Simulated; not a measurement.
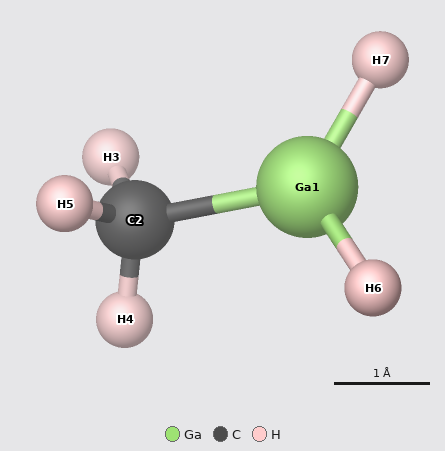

Figure 1. The structure as given in the input (ball-and-stick view, seen at a tilt; atoms are numbered from 1 in the order of the input). Sticks mark near contacts. Bond lengths as drawn: C–Ga 1.98 Å, C–H 1.10 Å and Ga–H 1.58 Å.

**Molecular dynamics, with input and output: CH₅Ga**

The run: molecular dynamics of CH₅Ga. Method and program: RKS B3LYP/def2-SVP.

One setting was made poor on purpose. It belongs to a series of runs on one base structure; here: dynamics from the start. Figures and captions count atoms from 1; the log counts them from 0 in places.

Input file
```yaml
crystal:
  periodic: [false, false, false]
  atoms:
    - { symbol: Ga, position_ang: [-0.007378, -0.006195, -0.005241] }
    - { symbol: C, position_ang: [-0.009885, -0.017383, 1.976432] }
    - { symbol: H, position_ang: [-0.98602, -0.300817, 2.39678] }
    - { symbol: H, position_ang: [0.765445, -0.692687, 2.372103] }
    - { symbol: H, position_ang: [0.234091, 0.997314, 2.338339] }
    - { symbol: H, position_ang: [1.36187, 0.009535, -0.793341] }
    - { symbol: H, position_ang: [-1.358123, 0.010232, -0.823571] }
basis:
  gaussian: { orbitals: def2-SVP }
hamiltonian:
  xc: b3lyp
md:
  timestep: 4.0
  n_steps: 40
  ensemble: nvt_nose_hoover
  temperature: 50.0
  initial_velocities: maxwell_boltzmann
  seed: 748990
  nose_hoover: { tau: 20.0, chain_length: 1 }
```

Run as:
```bash
dft run input.yaml --threads 1 --pin off --max-ram 2048MiB --backend cpu --events-out ev --progress --plain --runs-dir out
```

The program's output
```
Engine: dft, aarch64-unknown-linux-gnu
Functional definition: B3LYP
  parameter a0 = 0.2
  parameter ax = 0.72
  parameter ac = 0.81
  exchange = (1 - a0 - ax)*slater_x + ax*b88_x + a0*exact_x
  correlation = (1 - ac)*vwn_rpa_c + ac*lyp_c
777 factors; integrals over basis functions are off by at most 3.6e-4 eV
mean field evaluation 1: about -53484.0127 eV, gradient 5.2e1 eV
mean field evaluation 2: about -53478.7667 eV, gradient 6.6e1 eV
mean field evaluation 4: about -53490.0210 eV, gradient 6.5e-1 eV
mean field evaluation 8: about -53490.0243 eV, gradient 1.3e-2 eV
mean field -53490.02432459 eV, -1965.7221370878 hartree, gradient 4.3e-5 eV, S^2 0.000000; 0 other end points of the search recorded, 0 dependent functions left out
the calculation of the forces begins
reference -53490.02455001 eV, -1965.7221453720 hartree; 21, 21 occupied and 50, 50 virtual orbitals, 777 factors
md step     0: t =     0.00 fs  T =    50.0 K  F+E_penalty+E_count = -53490.02432459 eV  E_kin = 0.032315 eV  conserved = -53489.99200959 eV  (23 SCF iters)
these checks for a lower state are left out or cut short: starts, cluster_reference, orbital_swaps, neighbouring_geometries, increment
777 factors; integrals over basis functions are off by at most 3.3e-4 eV
mean field evaluation 16: about -53489.9603 eV, gradient 5.5e-2 eV
mean field -53489.96027141 eV, -1965.7197831769 hartree, gradient 5.1e-5 eV, S^2 0.000000; 0 other end points of the search recorded, 0 dependent functions left out
[... from here on the field's lines of each further geometry are left out, up to the last ...]
md step     1: t =     4.00 fs  T =    57.3 K  F+E_penalty+E_count = -53489.96027141 eV  E_kin = 0.037060 eV  conserved = -53489.92315660 eV  (25 SCF iters)
md step     2: t =     8.00 fs  T =    94.1 K  F+E_penalty+E_count = -53489.54028492 eV  E_kin = 0.060844 eV  conserved = -53489.47830953 eV  (27 SCF iters)
md step     3: t =    12.00 fs  T =  1346.9 K  F+E_penalty+E_count = -53488.37048422 eV  E_kin = 0.870511 eV  conserved = -53487.06000517 eV  (27 SCF iters)
md step     4: t =    16.00 fs  T =   983.2 K  F+E_penalty+E_count = -53483.63958698 eV  E_kin = 0.635440 eV  conserved = -53478.39595730 eV  (34 SCF iters)
md step     5: t =    20.00 fs  T =   248.1 K  F+E_penalty+E_count = -53483.20944044 eV  E_kin = 0.160319 eV  conserved = -53475.03348420 eV  (31 SCF iters)
md step     6: t =    24.00 fs  T =   136.0 K  F+E_penalty+E_count = -53485.39219359 eV  E_kin = 0.087927 eV  conserved = -53474.39677234 eV  (28 SCF iters)
md step     7: t =    28.00 fs  T =    89.1 K  F+E_penalty+E_count = -53488.01280455 eV  E_kin = 0.057608 eV  conserved = -53474.07875993 eV  (28 SCF iters)
md step     8: t =    32.00 fs  T =    13.0 K  F+E_penalty+E_count = -53489.45600776 eV  E_kin = 0.008384 eV  conserved = -53475.03275410 eV  (29 SCF iters)
md step     9: t =    36.00 fs  T =     1.4 K  F+E_penalty+E_count = -53488.13540124 eV  E_kin = 0.000919 eV  conserved = -53473.65942042 eV  (29 SCF iters)
md step    10: t =    40.00 fs  T =    11.7 K  F+E_penalty+E_count = -53489.89144907 eV  E_kin = 0.007552 eV  conserved = -53474.97519380 eV  (28 SCF iters)
md step    11: t =    44.00 fs  T =     0.3 K  F+E_penalty+E_count = -53489.59115608 eV  E_kin = 0.000194 eV  conserved = -53474.66395749 eV  (28 SCF iters)
md step    12: t =    48.00 fs  T =     1.5 K  F+E_penalty+E_count = -53489.72053135 eV  E_kin = 0.000995 eV  conserved = -53474.73844630 eV  (29 SCF iters)
md step    13: t =    52.00 fs  T =     2.0 K  F+E_penalty+E_count = -53488.97299928 eV  E_kin = 0.001322 eV  conserved = -53473.92015545 eV  (28 SCF iters)
md step    14: t =    56.00 fs  T =     4.2 K  F+E_penalty+E_count = -53489.52086712 eV  E_kin = 0.002712 eV  conserved = -53474.32581493 eV  (28 SCF iters)
md step    15: t =    60.00 fs  T =     4.5 K  F+E_penalty+E_count = -53489.42826444 eV  E_kin = 0.002888 eV  conserved = -53474.08432667 eV  (28 SCF iters)
md step    16: t =    64.00 fs  T =     6.1 K  F+E_penalty+E_count = -53488.17562547 eV  E_kin = 0.003954 eV  conserved = -53472.62996515 eV  (24 SCF iters)
md step    17: t =    68.00 fs  T =     4.0 K  F+E_penalty+E_count = -53488.64688307 eV  E_kin = 0.002600 eV  conserved = -53472.97078362 eV  (29 SCF iters)
md step    18: t =    72.00 fs  T =    10.9 K  F+E_penalty+E_count = -53489.15766744 eV  E_kin = 0.007054 eV  conserved = -53473.12491930 eV  (28 SCF iters)
md step    19: t =    76.00 fs  T =     2.3 K  F+E_penalty+E_count = -53489.65330619 eV  E_kin = 0.001489 eV  conserved = -53473.54669608 eV  (29 SCF iters)
md step    20: t =    80.00 fs  T =     0.7 K  F+E_penalty+E_count = -53488.76088838 eV  E_kin = 0.000439 eV  conserved = -53472.63323104 eV  (28 SCF iters)
md step    21: t =    84.00 fs  T =     2.3 K  F+E_penalty+E_count = -53489.56137386 eV  E_kin = 0.001464 eV  conserved = -53473.36554977 eV  (29 SCF iters)
md step    22: t =    88.00 fs  T =     5.9 K  F+E_penalty+E_count = -53488.56324560 eV  E_kin = 0.003813 eV  conserved = -53472.19279308 eV  (29 SCF iters)
md step    23: t =    92.00 fs  T =     5.9 K  F+E_penalty+E_count = -53488.68435150 eV  E_kin = 0.003839 eV  conserved = -53472.14018119 eV  (29 SCF iters)
md step    24: t =    96.00 fs  T =     7.0 K  F+E_penalty+E_count = -53488.76424034 eV  E_kin = 0.004540 eV  conserved = -53472.01628621 eV  (29 SCF iters)
md step    25: t =   100.00 fs  T =    13.2 K  F+E_penalty+E_count = -53489.61026823 eV  E_kin = 0.008560 eV  conserved = -53472.47193355 eV  (28 SCF iters)
md step    26: t =   104.00 fs  T =     5.6 K  F+E_penalty+E_count = -53488.67423223 eV  E_kin = 0.003629 eV  conserved = -53471.37119245 eV  (29 SCF iters)
md step    27: t =   108.00 fs  T =    10.0 K  F+E_penalty+E_count = -53489.09960951 eV  E_kin = 0.006444 eV  conserved = -53471.50315737 eV  (29 SCF iters)
md step    28: t =   112.00 fs  T =     3.5 K  F+E_penalty+E_count = -53489.75907757 eV  E_kin = 0.002281 eV  conserved = -53472.06045581 eV  (28 SCF iters)
md step    29: t =   116.00 fs  T =     4.6 K  F+E_penalty+E_count = -53489.50396558 eV  E_kin = 0.003002 eV  conserved = -53471.67339514 eV  (28 SCF iters)
md step    30: t =   120.00 fs  T =     7.0 K  F+E_penalty+E_count = -53488.62834538 eV  E_kin = 0.004544 eV  conserved = -53470.60010417 eV  (29 SCF iters)
md step    31: t =   124.00 fs  T =    10.9 K  F+E_penalty+E_count = -53488.39923234 eV  E_kin = 0.007055 eV  conserved = -53470.06223213 eV  (29 SCF iters)
md step    32: t =   128.00 fs  T =    16.8 K  F+E_penalty+E_count = -53488.50141901 eV  E_kin = 0.010847 eV  conserved = -53469.67402345 eV  (29 SCF iters)
md step    33: t =   132.00 fs  T =    21.7 K  F+E_penalty+E_count = -53489.78762935 eV  E_kin = 0.014057 eV  conserved = -53470.28434622 eV  (23 SCF iters)
md step    34: t =   136.00 fs  T =     1.5 K  F+E_penalty+E_count = -53489.18523210 eV  E_kin = 0.000952 eV  conserved = -53469.63676979 eV  (28 SCF iters)
md step    35: t =   140.00 fs  T =     2.3 K  F+E_penalty+E_count = -53489.70142801 eV  E_kin = 0.001458 eV  conserved = -53470.08542678 eV  (28 SCF iters)
md step    36: t =   144.00 fs  T =     5.7 K  F+E_penalty+E_count = -53489.43897456 eV  E_kin = 0.003699 eV  conserved = -53469.65442858 eV  (28 SCF iters)
md step    37: t =   148.00 fs  T =     5.5 K  F+E_penalty+E_count = -53488.52945824 eV  E_kin = 0.003567 eV  conserved = -53468.58464577 eV  (28 SCF iters)
md step    38: t =   152.00 fs  T =    14.1 K  F+E_penalty+E_count = -53488.96309686 eV  E_kin = 0.009114 eV  conserved = -53468.60163903 eV  (29 SCF iters)
md step    39: t =   156.00 fs  T =    11.2 K  F+E_penalty+E_count = -53490.01684432 eV  E_kin = 0.007236 eV  conserved = -53469.31877577 eV  (29 SCF iters)
the calculation of the forces begins
reference -53490.01709442 eV, -1965.7218713842 hartree; 21, 21 occupied and 50, 50 virtual orbitals, 777 factors
777 factors; integrals over basis functions are off by at most 3.6e-4 eV
mean field -53490.01686948 eV, -1965.7218631176 hartree, gradient 5.5e-5 eV, S^2 0.000000; 1 other end points of the search recorded, 0 dependent functions left out
the calculation of the forces begins
reference -53490.01709442 eV, -1965.7218713842 hartree; 21, 21 occupied and 50, 50 virtual orbitals, 777 factors
md step    40: t =   160.00 fs  T =     0.1 K  F+E_penalty+E_count = -53490.01686948 eV  E_kin = 0.000085 eV  conserved = -53469.31507913 eV  (24 SCF iters)
```

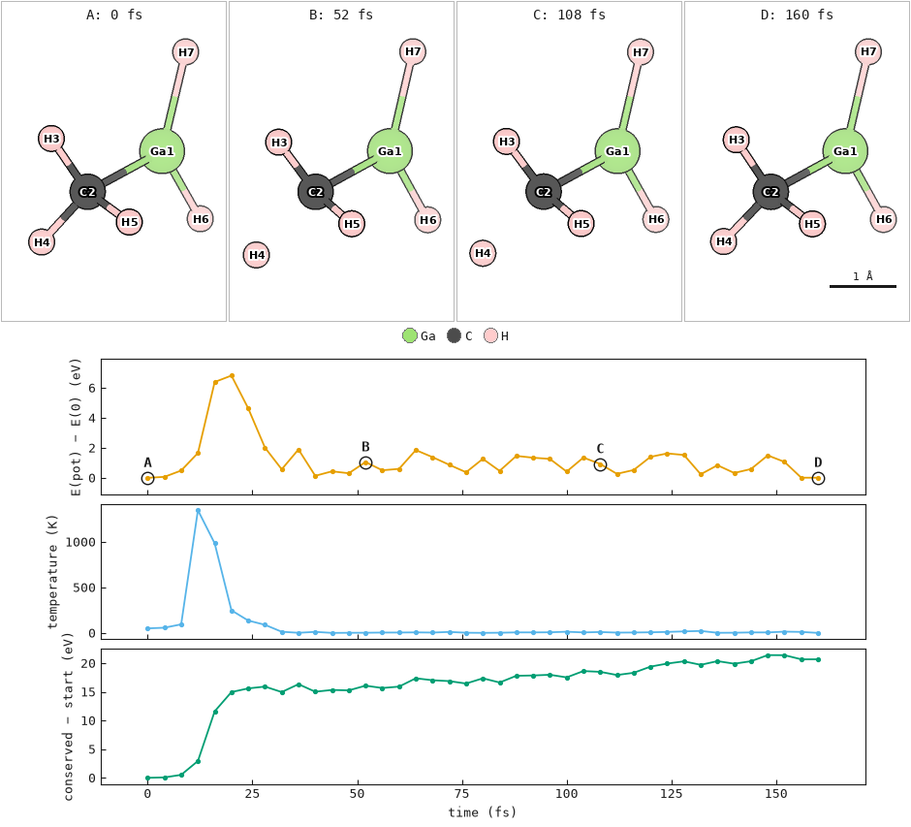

Figure 2. Frames of the molecular dynamics (ball-and-stick, seen at a tilt) above the curves, on which the letters mark them. The trajectory kept here has 41 frames over 160 fs. The temperature starts at 50 K, ranges from 0 to 1347 K and averages 7 K over the second half. The potential energy ends 0.007 eV above its first value. The conserved quantity stays within 21 eV. After an unweighted best fit of the last frame on the first, the root-mean-square displacement is 0.02 Å.

```
Total energy: -53490.01709442 eV, -1965.7218713842 hartree
Atom 0 at    -0.007845    -0.006034    -0.006004 Å, force     0.022069    -0.020519     0.068191 eV/Å
Atom 1 at    -0.009826    -0.019564     1.977342 Å, force     0.601124     0.379721     0.038120 eV/Å
Atom 2 at    -0.971752    -0.278793     2.406609 Å, force    -0.493621    -0.181638     0.161987 eV/Å
Atom 3 at     0.762835    -0.699461     2.384195 Å, force    -0.094285     0.078052    -0.095468 eV/Å
Atom 4 at     0.244904     1.000576     2.349101 Å, force    -0.026638    -0.267126    -0.156919 eV/Å
Atom 5 at     1.368398     0.034187    -0.780219 Å, force    -0.008854     0.004867    -0.011777 eV/Å
Atom 6 at    -1.355552    -0.018065    -0.827426 Å, force     0.000205     0.006643    -0.004134 eV/Å
Dipole moment:    -0.003358     0.003059     0.150391 e Å
```

Trajectory as extended XYZ (Å, eV, eV/Å), 14 of the 41 frames kept, from step=0 to step=40
```
7
Properties=species:S:1:pos:R:3:forces:R:3 step=0 time_fs=0.0 energy=-53490.02432 temperature=50.0
Ga   -0.0074   -0.0062   -0.0052   -0.0022  -0.0051   0.0018
C    -0.0099   -0.0174    1.9764    0.0022   0.0016  -0.0077
H    -0.9860   -0.3008    2.3968   -0.0066  -0.0020   0.0019
H     0.7654   -0.6927    2.3721    0.0045  -0.0039   0.0003
H     0.2341    0.9973    2.3383    0.0012   0.0061   0.0014
H     1.3619    0.0095   -0.7933   -0.0026   0.0015   0.0021
H    -1.3581    0.0102   -0.8236    0.0034   0.0018   0.0002
7
Properties=species:S:1:pos:R:3:forces:R:3 step=3 time_fs=12.0 energy=-53488.37048 temperature=1346.9
Ga   -0.0092   -0.0058   -0.0092    0.4889  -0.0878   0.4561
C     0.0193   -0.0146    1.9969  -11.9688   1.4163  -4.9295
H    -1.1364   -0.3441    2.4728    3.2810   1.0186  -1.3434
H     0.6300   -0.5947    2.3350    7.7105  -7.5132   4.1865
H     0.2303    0.8951    2.3086    0.9389   5.1374   1.7841
H     1.3935    0.0163   -0.7632   -0.1397   0.0059   0.0244
H    -1.3224   -0.0106   -0.8346   -0.3108   0.0228  -0.1783
7
Properties=species:S:1:pos:R:3:forces:R:3 step=6 time_fs=24.0 energy=-53485.39219 temperature=136.0
Ga   -0.0082   -0.0064   -0.0097    0.0057  -0.1904  -0.1051
C    -0.0023    0.0384    1.9496   -2.2072  -8.5352   1.3792
H    -1.3834   -0.4659    2.7324    3.6876   1.4035  -2.1891
H     1.1155   -1.0837    2.6120   -2.7337   2.8908  -1.7070
H     0.2172    0.9106    2.3595    1.2804   4.4626   2.6136
H     1.3808    0.0238   -0.7507    0.0194   0.0041   0.0014
H    -1.3459   -0.0140   -0.8316   -0.0522  -0.0355   0.0070
7
Properties=species:S:1:pos:R:3:forces:R:3 step=9 time_fs=36.0 energy=-53488.13540 temperature=1.4
Ga   -0.0081   -0.0064   -0.0093   -0.0560  -0.0209   0.0861
C     0.0004    0.0068    1.9700   -0.9732  -3.7590   3.1011
H    -1.2740   -0.3893    2.5881    4.0132   1.2120  -1.9137
H     0.9387   -0.8568    2.4512   -2.9613   2.6264  -1.4146
H     0.2542    0.9892    2.3989   -0.0385  -0.0349   0.1293
H     1.3830    0.0236   -0.7556   -0.0145  -0.0050  -0.0085
H    -1.3535   -0.0183   -0.8335    0.0304  -0.0186   0.0203
7
Properties=species:S:1:pos:R:3:forces:R:3 step=12 time_fs=48.0 energy=-53489.72053 temperature=1.5
Ga   -0.0081   -0.0063   -0.0085   -0.0207   0.0546   0.2787
C    -0.0038   -0.0209    1.9888   -3.7057   4.0793  -0.9951
H    -0.9903   -0.3114    2.4365    0.5221   0.2534  -0.3286
H     0.6918   -0.6398    2.3287    3.5968  -3.1836   1.7027
H     0.2689    1.0228    2.4025   -0.4076  -1.2099  -0.6130
H     1.3786    0.0232   -0.7615    0.0008   0.0000  -0.0416
H    -1.3524   -0.0214   -0.8351    0.0143   0.0062  -0.0031
7
Properties=species:S:1:pos:R:3:forces:R:3 step=15 time_fs=60.0 energy=-53489.42826 temperature=4.5
Ga   -0.0081   -0.0062   -0.0078    0.0458  -0.0055   0.2512
C    -0.0210   -0.0032    1.9880    4.2927  -4.7208  -2.5729
H    -0.8962   -0.2784    2.3909   -3.8253  -1.2670   1.6509
H     0.8318   -0.7591    2.3994   -1.8030   1.5357  -0.9403
H     0.2354    0.8904    2.3408    1.3213   4.4657   1.6508
H     1.3764    0.0242   -0.7671   -0.0186   0.0081  -0.0194
H    -1.3510   -0.0223   -0.8345   -0.0130  -0.0161  -0.0203
7
Properties=species:S:1:pos:R:3:forces:R:3 step=18 time_fs=72.0 energy=-53489.15767 temperature=10.9
Ga   -0.0079   -0.0062   -0.0073   -0.1036   0.0214   0.0372
C     0.0025   -0.0157    1.9696   -2.8548   1.2970   2.5531
H    -1.1761   -0.3849    2.5280    3.6295   1.2932  -1.7139
H     0.7565   -0.6961    2.3760    0.1608  -0.2222   0.1006
H     0.3061    1.0807    2.4135   -0.8920  -2.4010  -0.9778
H     1.3724    0.0264   -0.7685    0.0320   0.0034  -0.0232
H    -1.3530   -0.0233   -0.8339    0.0282   0.0082   0.0240
7
Properties=species:S:1:pos:R:3:forces:R:3 step=22 time_fs=88.0 energy=-53488.56325 temperature=5.9
Ga   -0.0080   -0.0061   -0.0068   -0.1041   0.0269   0.0114
C     0.0127   -0.0251    1.9704   -6.3951   4.9523   0.7783
H    -1.2264   -0.3799    2.5293    3.9227   1.2108  -1.7133
H     0.6953   -0.6422    2.3366    3.4501  -3.2004   2.0249
H     0.3006    1.1259    2.4096   -0.9218  -3.0122  -1.1235
H     1.3722    0.0283   -0.7728    0.0148   0.0002  -0.0105
H    -1.3530   -0.0226   -0.8338    0.0335   0.0226   0.0328
7
Properties=species:S:1:pos:R:3:forces:R:3 step=25 time_fs=100.0 energy=-53489.61027 temperature=13.2
Ga   -0.0079   -0.0061   -0.0067    0.0560  -0.0304   0.1626
C    -0.0230   -0.0126    1.9802    6.2167  -0.6125  -1.6036
H    -0.8815   -0.2713    2.3808   -4.9337  -1.4668   2.1895
H     0.8145   -0.7387    2.4140   -1.5139   1.2596  -0.9217
H     0.2598    0.9596    2.3541    0.2064   0.8408   0.2102
H     1.3713    0.0298   -0.7734   -0.0069   0.0136  -0.0142
H    -1.3524   -0.0212   -0.8295   -0.0246  -0.0043  -0.0228
7
Properties=species:S:1:pos:R:3:forces:R:3 step=28 time_fs=112.0 energy=-53489.75908 temperature=3.5
Ga   -0.0078   -0.0062   -0.0065   -0.0254   0.0318   0.0747
C    -0.0062   -0.0237    1.9748   -2.0022   3.1662   0.7371
H    -1.0125   -0.3172    2.4387    1.0968   0.4948  -0.5820
H     0.7156   -0.6730    2.3616    1.6237  -1.3457   0.7601
H     0.2880    1.0796    2.4012   -0.7214  -2.3610  -0.9762
H     1.3692    0.0318   -0.7750    0.0167   0.0041  -0.0237
H    -1.3545   -0.0215   -0.8304    0.0117   0.0099   0.0100
7
Properties=species:S:1:pos:R:3:forces:R:3 step=31 time_fs=124.0 energy=-53488.39923 temperature=10.9
Ga   -0.0078   -0.0061   -0.0063    0.1510  -0.0954   0.0430
C    -0.0380    0.0026    1.9721    7.6210  -2.7321  -1.8669
H    -0.8822   -0.2646    2.3720   -5.3623  -1.9157   2.6152
H     1.0028   -0.9061    2.5107   -3.1567   2.6957  -1.6658
H     0.2477    0.9365    2.3365    0.8140   2.0488   0.8680
H     1.3695    0.0325   -0.7777   -0.0317   0.0196   0.0148
H    -1.3530   -0.0202   -0.8281   -0.0353  -0.0209  -0.0083
7
Properties=species:S:1:pos:R:3:forces:R:3 step=34 time_fs=136.0 energy=-53489.18523 temperature=1.5
Ga   -0.0078   -0.0062   -0.0062    0.0481   0.0953   0.0308
C    -0.0184   -0.0356    1.9720    2.8889   3.8998   0.4267
H    -0.9368   -0.2869    2.3965   -2.0249  -0.3357   0.9471
H     0.7548   -0.7082    2.3735    0.1363   0.1344   0.0454
H     0.3174    1.2253    2.4485   -1.0252  -3.8074  -1.4775
H     1.3698    0.0341   -0.7786   -0.0227   0.0029   0.0156
H    -1.3550   -0.0216   -0.8287   -0.0004   0.0108   0.0119
7
Properties=species:S:1:pos:R:3:forces:R:3 step=37 time_fs=148.0 energy=-53488.52946 temperature=5.5
Ga   -0.0078   -0.0061   -0.0060   -0.1489  -0.0513  -0.0419
C     0.0180   -0.0035    1.9691   -4.8558  -5.8467  -0.3153
H    -1.2888   -0.3610    2.5519    4.0651   1.0614  -1.7816
H     0.7646   -0.6983    2.3736   -0.0924  -0.2266   0.1063
H     0.2250    0.8954    2.3137    0.9680   5.0690   2.0346
H     1.3677    0.0347   -0.7788    0.0294  -0.0077  -0.0187
H    -1.3553   -0.0200   -0.8287    0.0347   0.0017   0.0166
7
Properties=species:S:1:pos:R:3:forces:R:3 step=40 time_fs=160.0 energy=-53490.01687 temperature=0.1
Ga   -0.0078   -0.0060   -0.0060    0.0221  -0.0205   0.0682
C    -0.0098   -0.0196    1.9773    0.6011   0.3797   0.0381
H    -0.9718   -0.2788    2.4066   -0.4936  -0.1816   0.1620
H     0.7628   -0.6995    2.3842   -0.0943   0.0781  -0.0955
H     0.2449    1.0006    2.3491   -0.0266  -0.2671  -0.1569
H     1.3684    0.0342   -0.7802   -0.0089   0.0049  -0.0118
H    -1.3556   -0.0181   -0.8274    0.0002   0.0066  -0.0041
```

Key numbers

```json
{"quantity": "outcome", "value": "finished"}
{"quantity": "mean temperature over the second half", "value": "7 K"}
{"quantity": "trajectory", "value": "40 steps, 160 fs"}
{"quantity": "ensemble", "value": "nvt_nose_hoover"}
{"quantity": "temperature in the input", "value": "50.0 K"}
{"quantity": "time step", "value": "4.0 fs"}
{"quantity": "potential energy (last step)", "value": "−53490.0171 eV"}
{"quantity": "mean-field energy (last step)", "value": "−53490.0171 eV"}
{"quantity": "largest force (length of the vector) (last step)", "value": "0.712 eV/Å"}
{"quantity": "hardware", "value": "1 thread of Arm Neoverse V1, 24 GiB of memory available, shared host"}
{"quantity": "wall time", "value": "100 s"}
{"quantity": "peak memory", "value": "0.13 GiB"}
```

Notes

A deliberately poor setting: time step. So short a trajectory is not equilibrated. The mean temperature stays far from the 50 K of the thermostat over the second half: the run isn't equilibrated.
